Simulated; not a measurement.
# Calculations on C3H6BCl

Part 1: Relaxation

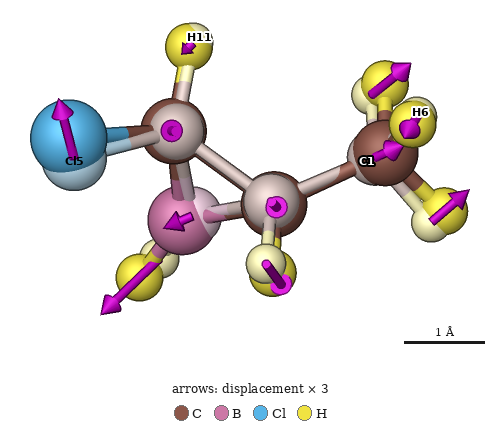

A relaxation of C₃H₆BCl. The starting structure is drawn faded, the final one solid; purple arrows show the displacements, 3 times their true length. The two geometries are superimposed by the best rigid fit.

A ball-and-stick model, seen from a free direction.

The run was meant to prepare an end point of a later path (torsion) calculation, from a guessed geometry; whether the relaxed structure still is that end point isn't judged here.

Computed with an electronic-structure code, RKS BLYP/6-31G. Settings: no spin polarisation; force threshold 0.015 eV/Å; at most 40 steps.

> Describe the change and its energy.

After 9 geometry steps the energy has fallen by 102.5 kJ/mol. Largest force component: 5.1 eV/Å at the start, 0.013 eV/Å at the end. An H atom moves most after the best rigid fit: 0.38 Å. By element the largest moves are H 0.38 Å, Cl 0.29 Å, C 0.23 Å, B 0.14 Å. Near-neighbour distances that change, for instance: C–Cl 1.707 → 1.914 Å, C–H 1.195 → 1.093 Å, B–C 1.622 → 1.537 Å, C–C 1.477 → 1.557 Å. Among the angles between lasting bonds that change: C–C–B 111.7° → 132.4°, B–C–H 109.9° → 123.7°, Cl–C–H 121.2° → 107.8°.

Part 2: Relaxation

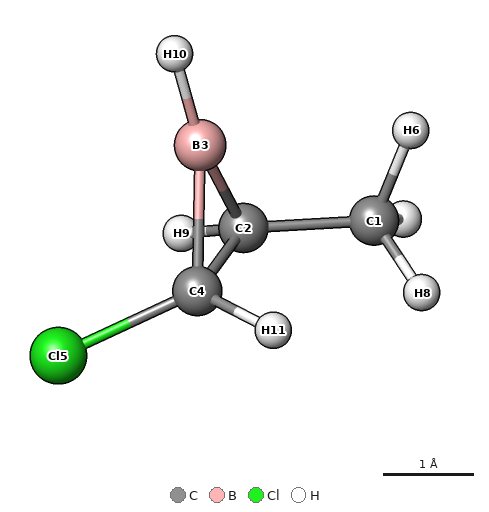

C3H6BCl, before the relaxation. A ball-and-stick model, seen at a tilt.

The run was meant to prepare an end point of a later path (torsion) calculation, from a guessed geometry; whether the relaxed structure still is that end point isn't judged here.

Level of theory: RKS BLYP/6-31G.

Input
```yaml
crystal:
  periodic: [false, false, false]
  atoms:
    - { symbol: C, position_ang: [-1.0113, 0.4298, -0.8114] }
    - { symbol: C, position_ang: [0.3591, 0.2503, -0.3137] }
    - { symbol: B, position_ang: [1.19209, 1.61897, -0.3609] }
    - { symbol: C, position_ang: [1.47923, 0.30958, -1.2749] }
    - { symbol: Cl, position_ang: [2.90083, -0.56215, -0.91014] }
    - { symbol: H, position_ang: [-1.3166, 1.566, -0.7284] }
    - { symbol: H, position_ang: [-1.7863, -0.1194, -0.2584] }
    - { symbol: H, position_ang: [-1.0729, 0.2105, -1.9024] }
    - { symbol: H, position_ang: [0.56905, -0.41311, 0.54667] }
    - { symbol: H, position_ang: [1.51389, 2.69059, 0.01733] }
    - { symbol: H, position_ang: [1.15637, 0.52326, -2.40518] }
basis:
  gaussian: { orbitals: "6-31G" }
hamiltonian:
  xc: blyp
relax:
  f_tol: 0.015
  max_steps: 40
output:
  orbitals: {}
```

Launched with:
```bash
dft run input.yaml --threads 1 --pin off --max-ram 2048MiB --backend cpu --events-out ev --progress --plain --runs-dir out
```

Question: Where does the relaxation end?

Answer: The largest moves after the best rigid fit, 1.10 Å, are those of H6 and H8. By element the largest moves are H 1.10 Å, Cl 0.44 Å, C 0.32 Å, B 0.25 Å. Near-neighbour distances that change, for instance: C4–Cl5 1.707 → 1.914 Å, C4–H11 1.195 → 1.093 Å, B3–C4 1.622 → 1.538 Å, C2–C4 1.477 → 1.556 Å. Bond angles that change, for instance: C1–C2–B3 111.7° → 132.2°, B3–C4–H11 109.9° → 123.9°, Cl5–C4–H11 121.2° → 107.8°. Among other motions, torsion angles change about C1–C2 by about 60°. Over 14 accepted moves (16 points after the start) the energy falls by 117.0 kJ/mol. The largest force component goes from 4.4 to 0.015 eV/Å. The line search rejected the trial steps at points 10, 11 of the run, counted from 0.

Step by step:

```
step  E − E(0), kJ/mol  largest force component, eV/Å      note
   0              0.00                         4.4422          
   1            -78.68                         1.9670          
   2           -103.11                         0.5864          
   3           -105.71                         0.1548          
   4           -106.83                         0.1131          
   5           -107.73                         0.2688          
   6           -108.76                         0.1793          
   7           -110.95                         0.4479          
   8           -111.99                         0.6430          
   9           -115.66                         0.2704          
  10           -109.60                         0.8796  rejected
  11           -115.60                         0.2790  rejected
  12           -116.73                         0.0810          
  13           -116.94                         0.0696          
  14           -117.00                         0.0370          
  15           -117.02                         0.0194          
  16           -117.03                         0.0146
```

Final geometry:

```xyz
11

C    -1.1191    0.3617   -0.8921
C     0.3086    0.4288   -0.3276
B     1.3103    1.6167   -0.1438
C     1.4981    0.6321   -1.3099
Cl    2.9856   -0.5721   -1.3461
H    -1.2581    1.0817   -1.7163
H    -1.8548    0.6066   -0.1066
H    -1.3494   -0.6466   -1.2781
H     0.4688   -0.2973    0.4905
H     1.7740    2.4412    0.5728
H     1.2197    0.8514   -2.3441
```

The end point in the same view:

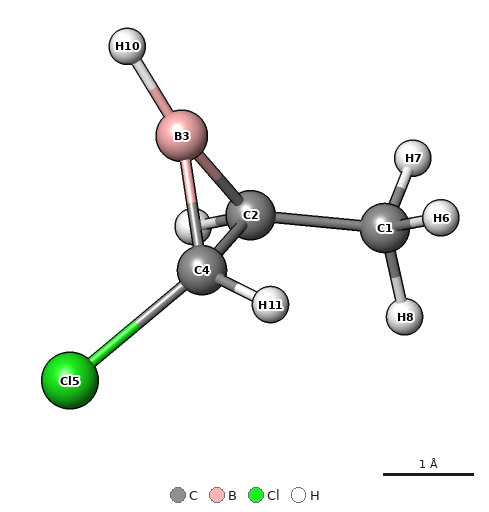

Part 3: Path

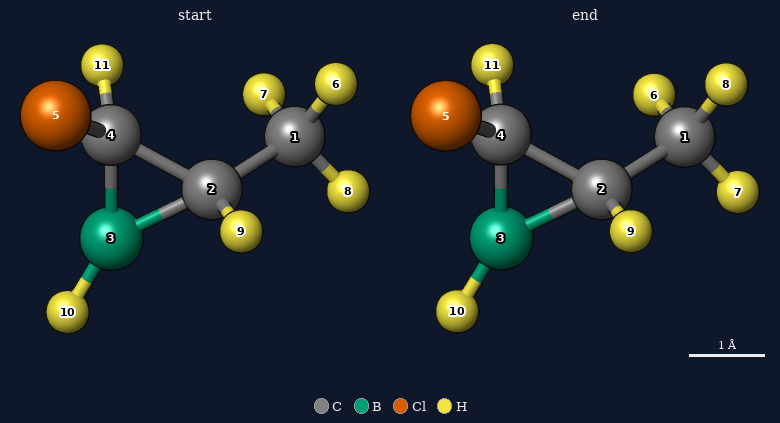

The two relaxed end points of a path for C3H6BCl. Style: ball-and-stick. Shown at a tilt.

The calculation used an electronic-structure code, RKS BLYP/6-31G.

Run with 5 movable images; climbing image; force threshold 0.03 eV/Å; iteration limit 60.

Start:
```xyz
11

C    -1.0932    0.5691   -0.8506
C     0.2737    0.0509   -0.3786
B     0.7426   -1.3337    0.1799
C     0.5138   -0.1596    1.1452
Cl    1.9798    0.6620    2.0617
H    -1.1611    1.6667   -0.7518
H    -1.9146    0.1233   -0.2639
H    -1.2595    0.3082   -1.9103
H     1.1090    0.4971   -0.9489
H     1.2491   -2.3850   -0.0366
H    -0.3742   -0.0561    1.7746
```

End:
```xyz
11

C    -1.1036    0.5324   -0.8602
C     0.2467   -0.0378   -0.3987
B     0.6280   -1.3558    0.3535
C     0.5919   -0.0224    1.1184
Cl    2.2037    0.7767    1.7720
H    -1.9101    0.2744   -0.1530
H    -1.3786    0.1192   -1.8460
H    -1.0647    1.6324   -0.9459
H     1.0689    0.2243   -1.0898
H     1.0067   -2.4786    0.2887
H    -0.2236    0.2783    1.7816
```

Predict the minimum-energy path and its barrier.

The two ends have the same energy, and the highest point, image 3, lies 2.31 kcal/mol above the start. The motion is a rotation about the C1–C2 bond by about 120°. No bond forms or breaks between the ends. The band converged in 21 iterations. The largest component of the band force went from 240 to 0.012 eV/Å. The climbing image converged on the top of the path. Its vibrational analysis gives one imaginary mode (203i cm⁻¹), as a transition state must have.

Energies of the converged images:

| image | path (Å) | E (kcal/mol) |
| --- | --- | --- |
| 0 | 0.00 | 0.00 |
| 1 | 0.57 | 0.54 |
| 2 | 1.15 | 1.70 |
| 3 | 1.72 | 2.31 |
| 4 | 2.28 | 1.71 |
| 5 | 2.85 | 0.55 |
| 6 | 3.41 | 0.00 |

The geometry at the top of the path:

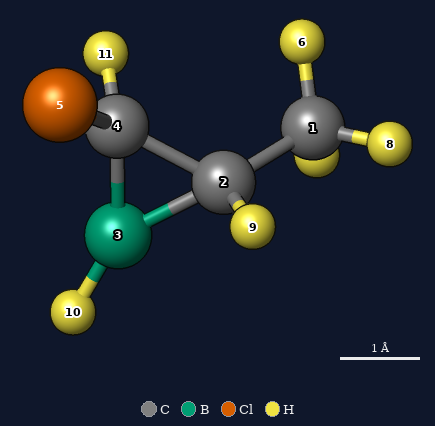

Wall time of the runs: BLYP/6-31G relaxation (2 runs, 11 atoms), 56 to 93 s each; BLYP/6-31G vibrational analysis, 4 min; BLYP/6-31G path search (11 atoms), 8.7 min. They ran on one thread of Arm Neoverse N1. This isn't a like-for-like benchmark. The hosts were shared, so the times are rough. The program was a development build.
